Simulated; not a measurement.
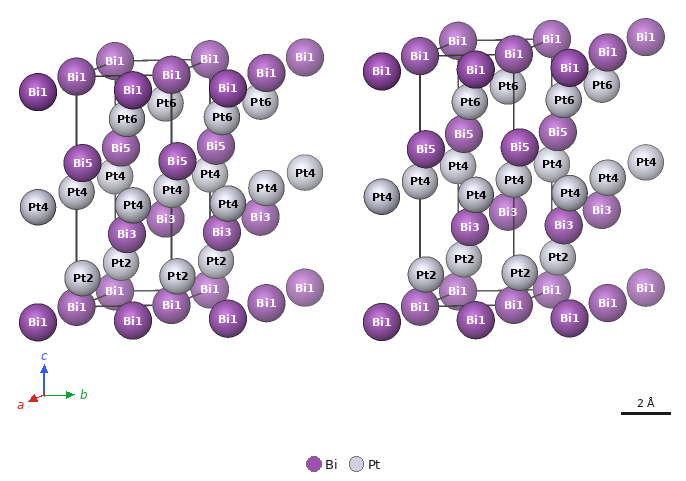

Two geometries of a crystal of BiPt (a generated structure, set up in Fm-3m) (coarse preliminary run), drawn at one scale. One is the start of a relaxation, the other its converged end. The picture is a spheres-only view of the cell of the calculation, repeated 2 × 2 × 1 with one cell outlined, seen slightly off an axis.

The calculation used an electronic-structure code, DFT PBE, scalar-relativistic, plane waves, PAW. Set-up: plane-wave cutoff 420 eV; k-point mesh 6 × 6 × 2; occupations gaussian; smearing width 0.1 eV; no spin polarisation; cell and atoms relaxed; force threshold 0.05 eV/Å; at most 80 steps.

Which of the two is the end point?

The right one is the relaxed one. The energy falls by 47.7 meV per atom in 3 accepted moves (4 points after the start). All forces vanish by symmetry, so only the cell relaxes. Pressure: 8.05 GPa at the start and 0.19 GPa at the end. At 1 point the geometry stayed and the basis and grid were re-selected for the new cell (energy shift of 0.6 meV per atom at most each time). No atom moves by more than 0.005 Å relative to the cell. The volume changes by +6.4 %, with a = b 3.971 → 3.925 Å (−1.1 %), c 9.726 → 10.584 Å (+8.8 %). Near-neighbour distances that change, for instance: Bi1–Pt2 2.808 → 2.872 Å. Bond angles that change, for instance: Bi1–Pt2–Bi1 90.0° → 86.2°, Pt2–Bi1–Pt2 90.0° → 86.2°, Bi1–Pt2–Bi3 90.0° → 93.8°. The space group (tolerance 0.01 Å) goes from Fm-3m (No. 225) to R-3m (No. 166). The run took 40 s on 1 thread of Intel(R) Xeon(R) Platinum 8375C CPU @ 2.90GHz (Ice Lake), with other jobs on the host, peak memory 0.49 GiB.
